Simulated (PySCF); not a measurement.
# C4H14N2Si3 (SMILES C[SiH2]N([SiH3])[SiH2]CCC#N): what the fields show

```xyz
23

C    -3.2320    1.1754    0.6297
Si   -2.1704   -0.3437    1.0016
N    -0.7385   -0.3824   -0.0089
Si   -0.7184    0.5183   -1.5099
Si    0.4676   -1.5732    0.3894
C     2.2040   -0.9867   -0.1181
C     2.5098    0.4242    0.3906
C     3.8134    0.8478   -0.0470
N     4.8539    1.1528   -0.4116
H    -3.5896    1.1777   -0.3948
H    -4.1001    1.1888    1.2811
H    -2.6851    2.0990    0.7909
H    -1.7118   -0.3015    2.3939
H    -2.9355   -1.5755    0.7642
H    -0.6798    1.9459   -1.1738
H     0.4757    0.1446   -2.2635
H    -1.9102    0.2050   -2.3002
H     0.1855   -2.8509   -0.2749
H     0.4485   -1.7291    1.8471
H     2.3186   -1.0074   -1.2017
H     2.9441   -1.6806    0.2818
H     1.7657    1.1281    0.0069
H     2.4798    0.4505    1.4835
```

Geometry: GFN2-xTB.

Computed with PySCF, PBE0/pcSseg-1, SCF density, gas phase, non-relativistic.

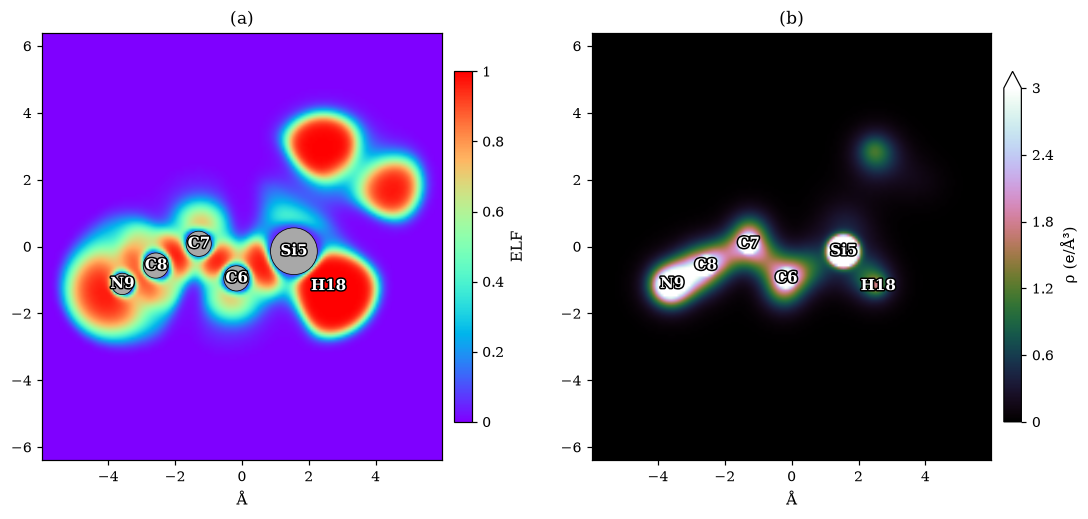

Figure 1. (a) electron localisation function; (b) electron density on the plane of atoms Si5, C6 and C7. Grey discs cover the atomic cores in the ELF map.

Q: Read the bonding off the picture.

A: The plane passes through Si, C, N and H nuclei. C–N (1.14 Å): ρ is about 3.6 e/Å³ halfway; the ELF peaks at about 0.85 between the atoms: a multiple bond. C–C (1.44 Å): ρ is about 1.9 e/Å³ halfway; the ELF peaks at about 0.95 between the atoms, as expected for localised, covalent bonding. C–Si (1.90 Å): ρ is about 0.93 e/Å³ halfway; the ELF peaks at about 0.95 between the atoms, as expected for a covalent bond. C–C (1.53 Å): ρ at the midpoint is about 1.6 e/Å³; the ELF peaks at about 0.95 between the atoms, as expected for a covalent bond. Si–H (1.47 Å): ρ at the midpoint is about 0.81 e/Å³; the ELF climbs to about 1 towards the hydrogen, as it does in any bond to H. The ELF also peaks beside N9, away from the bonds: lone-pair regions.

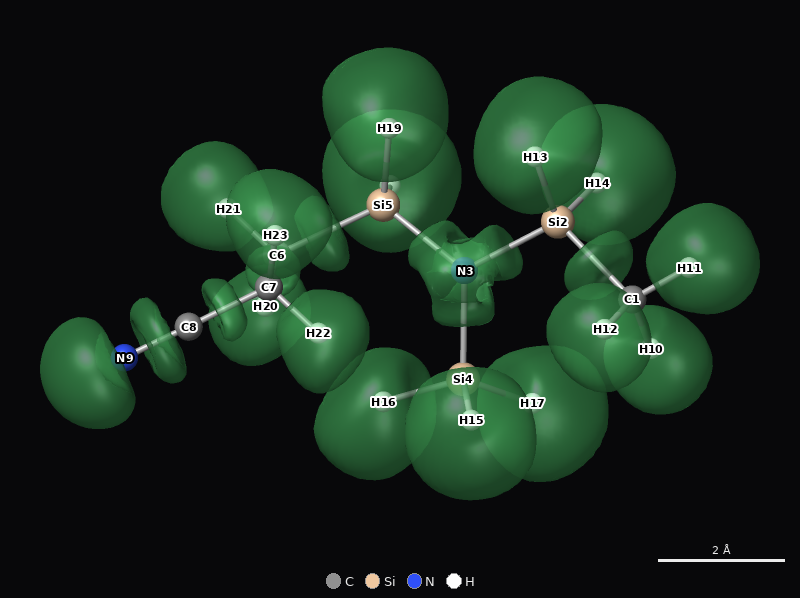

Figure 2. Isosurface of the ELF at 0.8 (green), seen at a tilt. Only the valence region is drawn (cores and ρ < 0.01 e/Å³ removed).

Q: What do the ELF domains correspond to?

A: At this value the surface marks out two regions between bonded C–C atoms (shared pairs), one region between bonded C–N atoms (shared pairs), two regions between bonded C–Si atoms (shared pairs), 14 regions around hydrogen nuclei, one region on N in which the atom's valence shell and bonds are merged and one lobe on N, pointing away from the bonds (lone pairs).

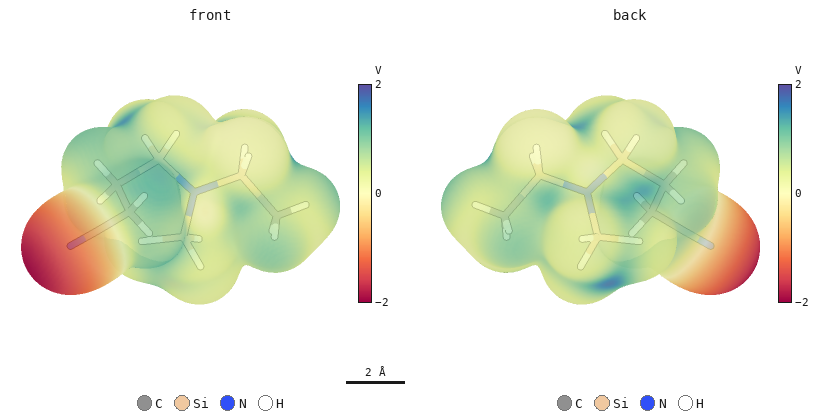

Figure 3. The molecular electrostatic potential painted on the density surface at 0.002 e/bohr³, seen from the front and from behind; the colour scale runs from red (negative) to blue (positive).

Q: Which sites attract a positive test charge, and which a negative one?

A: A positive charge is drawn to the negative regions and a negative charge to the positive ones. The most negative region (about −1.9 V) lies over N9, the most positive (about +1.5 V) over Si2, Si4 and Si5. N9 is a likely acceptor of a hydrogen bond.

Time and hardware: the PBE0/pcSseg-1 NMR shielding run behind this (23 atoms in its input) took 86 s of wall time on one thread of Arm Neoverse V1, with a peak memory of 1.1 GiB. The host was shared, so the time is rough.
